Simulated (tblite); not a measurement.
## Geometry relaxation of Si$_{4}$AsN$_{4}$H$_{16}$ (charge −1) (part 1 of 3)

Si$_{4}$AsN$_{4}$H$_{16}$, charge −1, computed with GFN1-xTB geometry optimisation, gas phase (tblite 0.8.0).

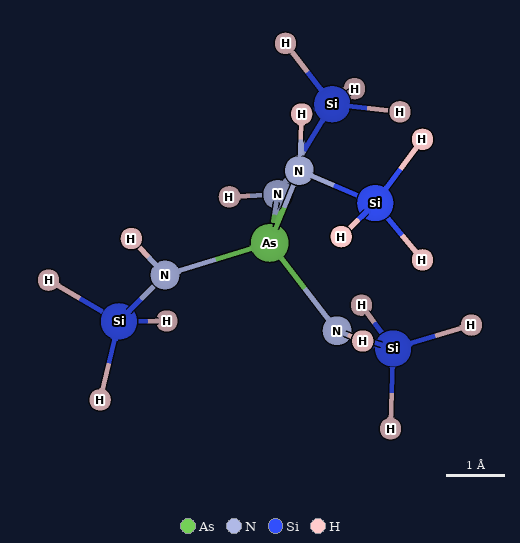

**Figure 1.** The input geometry (ball-and-stick view, seen at a tilt).

### Input
```
{"job": {"kind": "relax", "xc": "GFN1-xTB", "basis": "xTB"}, "charge": -1, "multiplicity": 1}
As    -0.185755     0.672818     0.085471
N     -0.650659    -0.888754    -0.908118
Si    -2.429565    -1.213670    -1.074458
N      0.883976     0.193168     1.591777
Si     0.018013    -0.550645     2.959465
N      0.779487     1.878325    -1.036360
Si     1.189958     1.244941    -2.683636
N     -1.774273     1.527345     0.696967
Si    -2.253577     3.043126    -0.187333
H     -0.056104    -1.098148    -1.696472
H     -2.667633    -2.590614    -0.838935
H     -3.128146    -0.429960    -0.145532
H     -2.817129    -0.872334    -2.410046
H      1.651969     0.836968     1.823124
H      0.271136     0.215321     4.156096
H      0.466634    -1.894273     3.158621
H     -1.371591    -0.561919     2.737610
H      0.504735     2.855553    -0.987808
H      1.178639     2.303221    -3.642005
H      0.286229     0.241617    -3.090398
H      2.518933     0.675218    -2.672070
H     -1.906241     1.530645     1.698564
H     -2.038291     2.850198    -1.599602
H     -3.626955     3.314525     0.064862
H     -1.450630     4.117875     0.257728
```

The first line tells a small driver script what to run in tblite; the rest is the geometry in Å.

Machine: 1 CPU thread, shared host.

Run as:
```bash
OMP_NUM_THREADS=1 python <driver script> task.json out
```

### Output
```
step      E/eV     max force
  0    -854.65945    7.595
  1    -857.04159    4.662
  2    -857.90484    3.647
  3    -858.31738    1.282
  4    -858.51558    0.702
  5    -858.62224    0.662
  6    -858.70068    0.651
  7    -858.83524    0.710
  8    -858.95473    0.735
  9    -859.07718    0.633
 10    -859.20963    0.812
 11    -859.35482    0.737
 12    -859.45374    0.591
 13    -859.53657    0.668
 14    -859.66228    0.699
 15    -859.81312    0.763
 16    -859.95004    0.832
 17    -860.04697    0.634
 18    -860.12163    0.506
 19    -860.17168    0.697
 20    -860.22746    1.027
 21    -860.31331    0.889
 22    -860.42036    0.715
 23    -860.45819    0.487
 24    -860.52357    0.557
 25    -860.57477    0.528
 26    -860.60568    0.346
 27    -860.63018    0.521
 28    -860.65774    0.490
 29    -860.70442    0.509
 30    -860.74284    0.501
 31    -860.78442    0.474
 32    -860.81478    0.405
 33    -860.84263    0.438
 34    -860.86930    0.449
 35    -860.90332    0.709
 36    -860.93872    0.547
 37    -860.97448    0.488
 38    -861.00082    0.337
 39    -861.01989    0.278
 40    -861.03347    0.223
 41    -861.04958    0.290
 42    -861.06263    0.395
 43    -861.07386    0.302
 44    -861.08343    0.273
 45    -861.09421    0.287
 46    -861.10423    0.278
 47    -861.11355    0.231
 48    -861.12100    0.205
 49    -861.12880    0.243
 50    -861.13784    0.311
 51    -861.14731    0.252
 52    -861.15420    0.155
 53    -861.15868    0.155
 54    -861.16248    0.161
 55    -861.16630    0.180
 56    -861.17034    0.150
 57    -861.17437    0.212
 58    -861.17854    0.182
 59    -861.18353    0.196
 60    -861.18974    0.214
 61    -861.19462    0.144
 62    -861.19864    0.120
 63    -861.20251    0.177
 64    -861.20820    0.216
 65    -861.21623    0.258
 66    -861.22519    0.240
 67    -861.22920    0.369
 68    -861.23525    0.138
 69    -861.23766    0.125
 70    -861.24531    0.175
 71    -861.25152    0.205
 72    -861.25780    0.229
 73    -861.26144    0.189
 74    -861.26450    0.183
 75    -861.26736    0.148
 76    -861.27036    0.165
 77    -861.27380    0.131
 78    -861.27735    0.160
 79    -861.28103    0.161
 80    -861.28534    0.169
 81    -861.29047    0.164
 82    -861.29475    0.224
 83    -861.29802    0.156
 84    -861.30079    0.139
 85    -861.30323    0.096
 86    -861.30527    0.095
 87    -861.30702    0.086
 88    -861.30885    0.103
 89    -861.31036    0.087
 90    -861.31166    0.093
 91    -861.31281    0.091
 92    -861.31373    0.071
 93    -861.31451    0.056
 94    -861.31521    0.069
 95    -861.31588    0.057
 96    -861.31661    0.069
 97    -861.31754    0.069
 98    -861.31862    0.082
 99    -861.31967    0.093
100    -861.32054    0.081
101    -861.32133    0.087
102    -861.32215    0.076
103    -861.32301    0.083
104    -861.32395    0.085
105    -861.32499    0.075
106    -861.32631    0.105
107    -861.32803    0.109
108    -861.33007    0.106
109    -861.33188    0.100
110    -861.33330    0.072
111    -861.33437    0.105
112    -861.33559    0.101
113    -861.33700    0.092
114    -861.33886    0.077
115    -861.33998    0.094
116    -861.34114    0.088
117    -861.34221    0.077
118    -861.34320    0.078
119    -861.34381    0.066
120    -861.34447    0.056
121    -861.34519    0.062
122    -861.34597    0.077
123    -861.34696    0.076
124    -861.34809    0.081
125    -861.34928    0.094
126    -861.35031    0.153
127    -861.35191    0.144
128    -861.35372    0.133
129    -861.35755    0.146
130    -861.35852    0.099
131    -861.36014    0.083
132    -861.36057    0.413
133    -861.36339    0.081
134    -861.36463    0.064
135    -861.36832    0.155
136    -861.36943    0.203
137    -861.37088    0.129
138    -861.37328    0.102
139    -861.37464    0.078
140    -861.37627    0.098
141    -861.37881    0.128
142    -861.38084    0.129
143    -861.38412    0.145
144    -861.38688    0.116
145    -861.38910    0.084
146    -861.39047    0.216
147    -861.39250    0.114
148    -861.39518    0.125
149    -861.39972    0.112
150    -861.40221    0.099
151    -861.40475    0.087
152    -861.40646    0.086
153    -861.40804    0.067
154    -861.40923    0.065
155    -861.41035    0.072
156    -861.41152    0.095
157    -861.41286    0.101
158    -861.41422    0.084
159    -861.41543    0.069
160    -861.41643    0.068
161    -861.41740    0.087
162    -861.41860    0.092
163    -861.41996    0.072
164    -861.42139    0.093
165    -861.42307    0.107
166    -861.42476    0.113
167    -861.42620    0.106
168    -861.42739    0.072
169    -861.42857    0.083
170    -861.43011    0.124
171    -861.43214    0.151
172    -861.43463    0.169
173    -861.43718    0.184
174    -861.43963    0.096
175    -861.44146    0.174
176    -861.44326    0.109
177    -861.44475    0.115
178    -861.44638    0.156
179    -861.44800    0.148
180    -861.45010    0.159
181    -861.45168    0.138
182    -861.45285    0.109
183    -861.45418    0.079
184    -861.45559    0.079
185    -861.45721    0.124
186    -861.45879    0.218
187    -861.46109    0.238
188    -861.46527    0.112
189    -861.47352    0.194
190    -861.48161    0.394
191    -861.49170    0.539
192    -861.50590    0.357
193    -861.51481    0.634
194    -861.51108    1.018
195    -861.51557    0.616
196    -861.53439    0.282
197    -861.54219    0.179
198    -861.54635    0.185
199    -861.55065    0.117
200    -861.55853    0.132
201    -861.55853    0.132
202    -861.58138    0.102
203    -861.59585    0.209
204    -861.61413    0.210
205    -861.62660    0.244
206    -861.63482    0.187
207    -861.64367    0.211
208    -861.64859    0.240
209    -861.65694    0.217
210    -861.66648    0.139
211    -861.67180    0.445
212    -861.67721    0.336
213    -861.68078    0.266
214    -861.68312    0.315
215    -861.68451    0.239
216    -861.68812    0.491
217    -861.68739    0.206
218    -861.69054    0.173
219    -861.68815    0.382
220    -861.69524    0.196
221    -861.69430    0.168
222    -861.69716    0.063
223    -861.69705    0.208
224    -861.69822    0.129
225    -861.69886    0.136
226    -861.70016    0.070
227    -861.69972    0.381
228    -861.70161    0.104
229    -861.70165    0.197
230    -861.70316    0.070
231    -861.70363    0.085
232    -861.70399    0.153
233    -861.70448    0.078
234    -861.70521    0.104
235    -861.70560    0.055
236    -861.70587    0.124
237    -861.70631    0.062
238    -861.70670    0.059
239    -861.70713    0.060
240    -861.70747    0.036
241    -861.70770    0.039
242    -861.70789    0.027
243    -861.70805    0.043
244    -861.70817    0.037
245    -861.70828    0.030
246    -861.70835    0.017
247    -861.70841    0.015
248    -861.70847    0.016
249    -861.70851    0.017
250    -861.70853    0.019
251    -861.70856    0.010
252    -861.70857    0.009
253    -861.70858    0.006
```

### Trajectory as extended XYZ (Å, eV, eV/Å), 20 of the 27 frames kept, from step=0 to step=253
```
25
Properties=species:S:1:pos:R:3:forces:R:3 step=0 energy=-854.65945
As   -0.1858    0.6728    0.0855    0.3360   0.2680   0.0170
N    -0.6507   -0.8888   -0.9081   -4.0670  -4.1940  -2.6090
Si   -2.4296   -1.2137   -1.0745    2.4900  -0.1120  -0.5970
N     0.8840    0.1932    1.5918    2.8000  -1.8050   6.8250
Si    0.0180   -0.5506    2.9595    1.9790   0.7660  -0.7310
N     0.7795    1.8783   -1.0364    2.7750   2.7650  -5.4480
Si    1.1900    1.2449   -2.6836    0.3910   1.2410   1.7730
N    -1.7743    1.5273    0.6970   -4.3280   4.2360   0.0710
Si   -2.2536    3.0431   -0.1873    0.2820  -1.9590   1.0040
H    -0.0561   -1.0981   -1.6965    0.1340   0.0980   0.3610
H    -2.6676   -2.5906   -0.8389   -0.2930  -0.6320   0.1010
H    -3.1281   -0.4300   -0.1455   -0.4460   0.2000   0.4660
H    -2.8171   -0.8723   -2.4100   -0.3010   0.0020  -0.2760
H     1.6520    0.8370    1.8231   -0.6080  -0.5220  -0.5010
H     0.2711    0.2153    4.1561   -0.1010   0.0070   0.2360
H     0.4666   -1.8943    3.1586    0.0210  -0.3980   0.1170
H    -1.3716   -0.5619    2.7376   -0.7450  -0.0690  -0.1830
H     0.5047    2.8556   -0.9878    0.0510  -0.3330   0.2390
H     1.1786    2.3032   -3.6420   -0.0290   0.2450  -0.3300
H     0.2862    0.2416   -3.0904   -0.3350  -0.3060  -0.4370
H     2.5189    0.6752   -2.6721    0.0910  -0.0600  -0.0130
H    -1.9062    1.5306    1.6986    0.2070  -0.3030  -0.1840
H    -2.0383    2.8502   -1.5996   -0.0980  -0.0740  -0.0020
H    -3.6270    3.3145    0.0649   -0.4660   0.2290  -0.0310
H    -1.4506    4.1179    0.2577    0.2580   0.7100   0.1330
25
Properties=species:S:1:pos:R:3:forces:R:3 step=10 energy=-859.20963
As   -0.0937    0.6304    0.1125    0.1190   0.5480   0.0500
N    -0.8079   -0.8845   -0.9136   -0.4400   0.0140  -0.3180
Si   -2.4532   -1.3190   -1.1660   -0.5360   0.0710   0.0810
N     1.2150   -0.0074    2.0294   -0.1470  -0.2790   0.1930
Si    0.1436   -0.5844    3.1525   -0.4490  -0.3390   0.5860
N     0.9033    2.0747   -1.3622   -0.3820  -0.2190  -0.2040
Si    1.2820    1.3865   -2.8374    0.0490  -0.2670  -0.5030
N    -1.8588    1.6480    0.6531    0.2290   0.0540  -0.1340
Si   -2.3166    3.1008   -0.1261    0.0530   0.2380  -0.3060
H    -0.0810   -1.1626   -1.5683   -0.0300   0.1260   0.3950
H    -2.7961   -2.7327   -0.8923    0.3480   0.3430  -0.2400
H    -3.1746   -0.5499   -0.1746   -0.0990  -0.1200  -0.0500
H    -2.9976   -0.9397   -2.4908    0.2940  -0.2520   0.3560
H     1.7290    0.8339    1.8576    0.2420   0.1240   0.0870
H     0.1632    0.1399    4.4508    0.0290  -0.4060  -0.3530
H     0.4208   -2.0238    3.3030    0.0210   0.3660   0.1870
H    -1.2937   -0.5768    2.7640    0.3370   0.0650   0.1420
H     0.5375    2.9441   -1.0227    0.0170   0.1510  -0.0130
H     1.2615    2.3665   -3.9419    0.2110  -0.3040   0.3190
H     0.3417    0.3194   -3.2339    0.1920   0.3060  -0.0680
H     2.5653    0.6697   -2.6966   -0.2310   0.3710  -0.1750
H    -1.9571    1.4849    1.6504    0.1120  -0.1530  -0.2400
H    -2.1017    2.8225   -1.5367   -0.1130   0.0990   0.0610
H    -3.7432    3.4732    0.0339    0.5080  -0.2240   0.1580
H    -1.4943    4.2868    0.2134   -0.3330  -0.3130  -0.0100
25
Properties=species:S:1:pos:R:3:forces:R:3 step=30 energy=-860.74284
As    0.1736    0.7923    0.0041    0.0500   0.0570   0.1980
N    -0.8778   -0.6191   -0.8026   -0.1360   0.0360   0.0250
Si   -2.4757   -1.1801   -1.0911   -0.0870  -0.2550  -0.0350
N     0.7752    0.1716    2.2545    0.3000   0.0160  -0.4010
Si    0.0309   -0.7063    3.4604   -0.1150   0.0240  -0.2700
N     0.3273    2.0282   -1.7523    0.0240   0.1710  -0.1330
Si    1.1894    1.4575   -3.0966    0.0980  -0.0780   0.0920
N    -1.3839    1.7776    0.5139    0.2360  -0.1670  -0.0290
Si   -2.1557    3.0957   -0.2387   -0.3090   0.1510  -0.1210
H    -0.1897   -1.2172   -1.2371    0.2020  -0.0500   0.0100
H    -2.4117   -2.6403   -0.9114   -0.0810   0.2980  -0.0820
H    -3.4688   -0.6357   -0.1859    0.2000   0.0320   0.0580
H    -2.9809   -0.9192   -2.4441    0.1820  -0.0270   0.1600
H     1.7797    0.3468    2.1676   -0.4740  -0.0250   0.0260
H     0.1683   -0.0915    4.7494   -0.0430   0.0990   0.3750
H     0.4539   -2.0805    3.6167    0.0850  -0.1800   0.0560
H    -1.3482   -0.7279    3.0456   -0.2380  -0.0500   0.1820
H     0.5714    2.9243   -1.3376   -0.2030  -0.0800  -0.0500
H     1.4006    2.5187   -4.0652   -0.0150  -0.0620   0.0310
H     0.4636    0.3506   -3.6761   -0.1300   0.0590  -0.1130
H     2.4838    0.8846   -2.7324    0.0710   0.1100  -0.1610
H    -1.7752    1.3360    1.3297    0.0670  -0.0820   0.1540
H    -2.3060    3.0393   -1.6676    0.0370  -0.1470  -0.1380
H    -3.5177    3.1350    0.2848    0.1260  -0.0120   0.0970
H    -1.5332    4.3601    0.0694    0.1510   0.1600   0.0700
25
Properties=species:S:1:pos:R:3:forces:R:3 step=40 energy=-861.03347
As    0.2776    0.8020    0.0281   -0.1730   0.0800   0.0340
N    -0.7389   -0.6758   -0.7193   -0.0510  -0.0990  -0.1560
Si   -2.3567   -1.1593   -1.0384   -0.0280   0.0080   0.0270
N     0.4609    0.0874    2.1328    0.1720  -0.0090  -0.0140
Si   -0.1379   -0.7205    3.4847    0.1590  -0.0520  -0.0100
N     0.3446    2.0423   -1.8189    0.0110  -0.1700  -0.0040
Si    1.1760    1.4746   -3.1686   -0.0340   0.1340  -0.0770
N    -1.2644    1.7990    0.5223    0.0440  -0.0720   0.0090
Si   -2.0924    3.0879   -0.2448    0.0060  -0.1980   0.1020
H    -0.0407   -1.2311   -1.2007    0.0600   0.0310   0.0780
H    -2.4652   -2.6145   -0.9114    0.1020   0.1790   0.0100
H    -3.2540   -0.5423   -0.0824    0.0850  -0.0250  -0.0460
H    -2.8160   -0.8379   -2.3892    0.0730   0.0100   0.1370
H     1.4706    0.2268    2.1269   -0.1220  -0.0030   0.1110
H     0.1205   -0.0796    4.7672    0.0050   0.1070  -0.0490
H     0.4848   -2.0252    3.5935   -0.0640  -0.1810   0.1020
H    -1.5578   -0.8611    3.3418   -0.2170  -0.0450  -0.0270
H     0.2733    2.9914   -1.4743   -0.0190  -0.0760  -0.1070
H     1.3535    2.5350   -4.1410    0.0680   0.0660  -0.0180
H     0.4153    0.4277   -3.8335    0.0600  -0.0020   0.1030
H     2.5008    0.9344   -2.8498   -0.1320   0.0160  -0.1110
H    -1.6142    1.3669    1.3679    0.0580   0.0840  -0.0430
H    -2.3127    2.9235   -1.6581   -0.0360  -0.0240  -0.0320
H    -3.3794    3.0881    0.4183   -0.1080   0.1090   0.0310
H    -1.4545    4.3606    0.0046    0.0810   0.1320  -0.0510
```

Time and hardware: the GFN1-xTB geometry optimisation behind this (25 atoms in its input) took 30 s of wall time on one thread of Arm Neoverse V1. The machine was shared with other jobs, which can slow a run.
